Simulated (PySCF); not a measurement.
## Run report: MoF₃, frequency calculation

- system: MoF₃, multiplicity 2
- method: UKS-based PBE0, Mo def2-TZVP with ECP28, F def2-TZVP; non-relativistic Hamiltonian with a scalar-relativistic core potential; density fitting (PySCF 2.14.0)

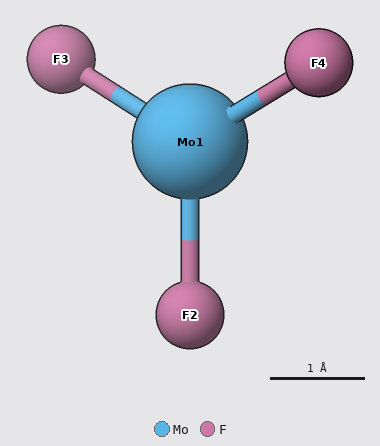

**Figure 1.** The structure as given in the input (ball-and-stick view, seen at a tilt; atoms are numbered from 1 in the order of the input). Sticks mark near contacts. Bond lengths as drawn: F–Mo 1.84 to 1.85 Å.

**Input**
```python
from pyscf import gto, scf, dft
mol = gto.M(atom='''
Mo    -0.000000     0.000000    -0.013630
F      0.000000     0.000000     1.831459
F      1.623815     0.000000    -0.871381
F     -1.623815     0.000000    -0.871381''',
    basis={'Mo': 'def2-TZVP', 'F': 'def2-TZVP'},
    ecp={'Mo': 'def2-TZVP'},
    charge=0, spin=1)
mf = dft.UKS(mol, xc='PBE0')
mf.grids.atom_grid = (75, 302)
aux = {'Mo': 'def2-universal-JKFIT', 'F': 'def2-universal-JKFIT'}
mf = mf.density_fit(auxbasis=aux)
mf.conv_tol = 1e-09
mf.diis_space = 10
mf.max_cycle = 60
mf.verbose = 4
mf.kernel()
```

The script is an equivalent of the set-up of the self-consistent field. The run itself was carried out by a driver, which started from the orbitals of the step before it where there was one and computed the further properties.

Command:
```bash
OMP_NUM_THREADS=4 python axn.py task.json out
```

**Output**
```
init E= -367.662856942336
  alpha nocc = 21  HOMO = -0.258612487148119  LUMO = -0.0892207637879347
  beta  nocc = 20  HOMO = -0.25047578755947  LUMO = -0.0985447196750847
  HOMO = -0.250475787559  LUMO = -0.0985447196751  gap/eV = 4.13425
cycle= 1 E= -367.662856942334  delta_E= 2.39e-12  |g|= 3.83e-06  |ddm|= 2.59e-06
  alpha nocc = 21  HOMO = -0.25861257452204  LUMO = -0.0892208405589282
  beta  nocc = 20  HOMO = -0.250475812833251  LUMO = -0.0985447145774407
  HOMO = -0.250475812833  LUMO = -0.0985447145774  gap/eV = 4.13426
Extra cycle  E= -367.662856942319  delta_E= 1.44e-11  |g|= 7.81e-06  |ddm|= 5.04e-06
converged SCF energy = -367.662856942319  <S^2> = 1.6639732  2S+1 = 2.7669284
```

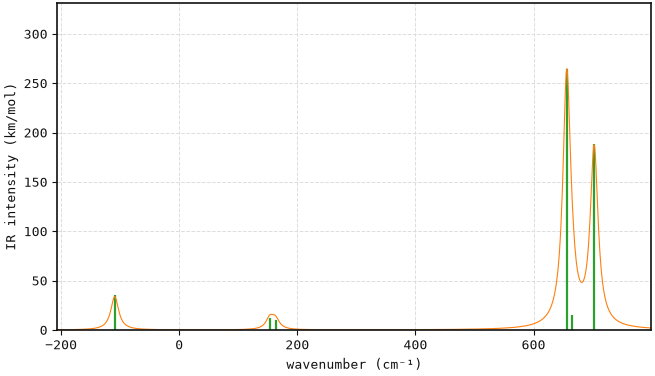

**Figure 2.** Harmonic infrared spectrum, unscaled: sticks (degenerate modes added up, dark ones marked on the axis) with a Lorentzian envelope of 16 cm⁻¹ full width, scaled to the tallest stick; imaginary modes are drawn at negative wavenumbers. 6 modes from 109i to 703 cm⁻¹, 1 imaginary beyond 8i (109i cm⁻¹): a first-order saddle point, if the geometry is stationary. The strongest line is at 656 cm⁻¹ (265 km/mol). All modes, in cm⁻¹ (km/mol): 109i (36), 153 (11.8), 163 (10.3), 656 (265), 665 (15.5), 703 (189).

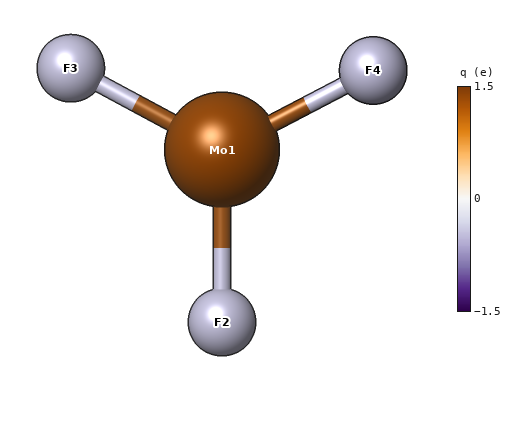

**Figure 3.** Mulliken charges, as the colour of each atom (ball-and-stick view, seen on its broad side; atoms are numbered from 1 in the order of the input). By element: Mo +1.38 and F −0.46 e.

**Results in brief**

```csv
quantity,value
outcome,converged
total energy,−367.662857 hartree
⟨S²⟩,1.664
zero-point energy,0.005330 hartree
dipole moment,0.32 D
"wavenumbers, lowest and highest",109i and 703 cm⁻¹
hardware,"4 threads of Arm Neoverse V2, 24 GiB of memory available, shared host"
wall time,86 s (CPU time 4.8 min)
peak memory,1.5 GiB
```

Checks after the run noted: the SCF density has lower symmetry than the nuclear frame; spin contamination. ⟨S²⟩ is 1.66 against 0.75 for a pure state: the solution is spin-contaminated.
